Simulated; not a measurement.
# Layer-resolved density of states of CO/Os(0001)

The density of states of CO/Os(0001), projected onto the atoms of each layer (PBEsol, 7 × 7 k-points in the plane). Symbols along the top name the layers, the dashed line is the Fermi level. The brightest or darkest 1 % of values share one colour.

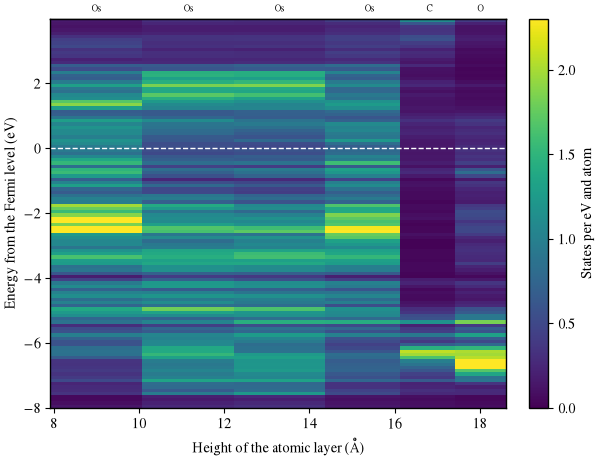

The filled O states in this window gather around −6.5 eV: 49 % of them lie within 0.75 eV of it. Within 1 eV of the Fermi level the Os layer at 9.0 Å has the most states, 1.12 per eV and atom, and the C layer at 16.8 Å (one atom a cell, where full layers have four) the fewest, 0.18. There is one CO to 26.0 Å² of surface. CO sits on the upper face alone, in hcp hollows; whether it would rather sit elsewhere isn't told here. The lower face is bare. Spin–orbit coupling is left out.

Unless a measurement is named, the values are calculated.

Measured cost: 3.9 min on 4 threads of Arm Neoverse V1, shared host (relaxation of atoms and DOS, PBEsol, Os16CO, 18 atoms, k-mesh 7×7×1, cutoff 420 eV).
